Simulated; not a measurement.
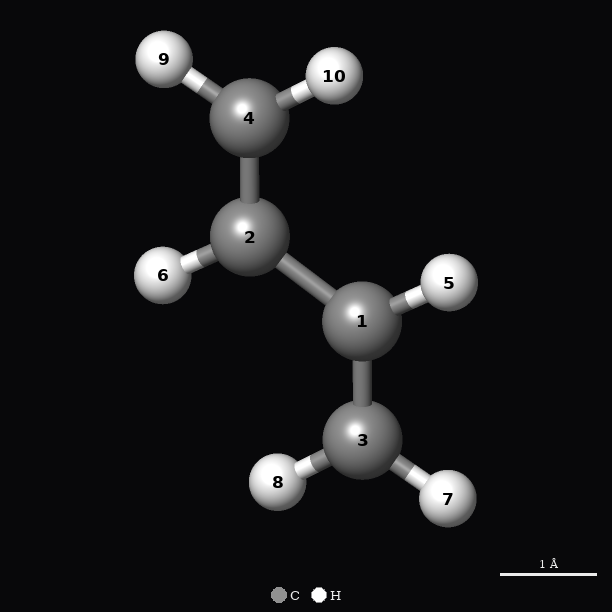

Simulated data, not a measurement (program: the program).

The view is orthographic, and the bar gives the scale. State: charge +1, doublet. Geometry: a fixed input geometry, not necessarily a minimum.

Write Cartesian coordinates in Å in the frame of the picture: x to the right, y up, z towards the viewer, origin at the mean of the atomic positions.

```xyz
10
C4H6
C    0.59  -0.44   0.00
C   -0.59   0.44   0.00
C    0.59  -1.68  -0.48
C   -0.59   1.68   0.48
H    1.50  -0.04   0.43
H   -1.50   0.04  -0.43
H    1.48  -2.29  -0.45
H   -0.30  -2.12  -0.92
H   -1.48   2.29   0.45
H    0.30   2.12   0.92
```
